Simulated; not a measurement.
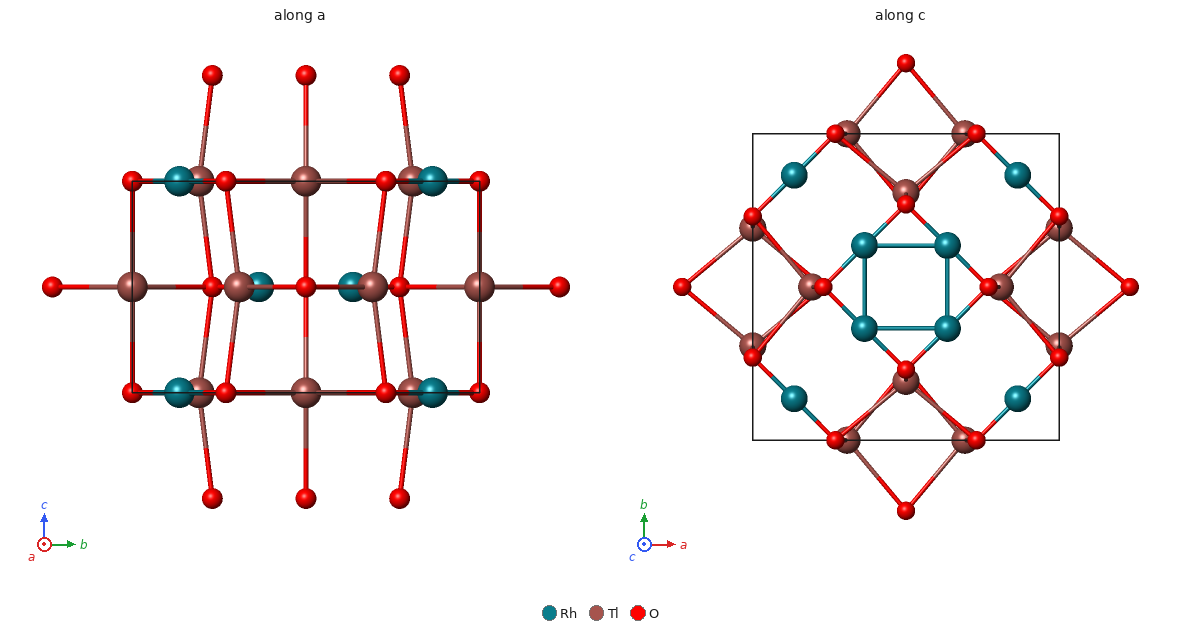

This ball-and-stick model is shown along the a axis and along the c axis. The parallelepiped is the conventional unit cell. A few atoms beyond the faces are included.

TlRhO, space group I4/mmm (No. 139), a = 8.85 Å, b = 8.85 Å, c = 5.39 Å, α = 90.00°, β = 90.00°, γ = 90.00°.

Setup: DFT, PAW plane waves, r2SCAN, spin-orbit; a 500 eV plane-wave basis, k-points about 0.25 Å⁻¹ apart, Fermi-Dirac smearing of 0.11 eV, no moments seeded, so the run stays non-magnetic, spinor wavefunctions.

Classify it as metallic or gapped, with the value.

A metal: bands cross the Fermi level.

What pressure does the calculation give for this cell?

The computed pressure is 39.3 GPa (compressed: it would expand). The stress isn't hydrostatic: its largest component is 55.0 GPa.

Where the cell comes from: a generated cell, made by putting these elements into a known structure type (the compound may or may not exist in this form). No relaxation was applied. An electronic-structure calculation with the program was run on it.

At this level of theory the cell isn't at rest (compressed, at 39 GPa and forces up to 11.7 eV/Å), so its distances can differ from those at equilibrium, the more so the softer the solid.

The run behind this (12 atoms in its input) needed 6 min of wall time on 4 threads (processor not recorded). The program was a development build.
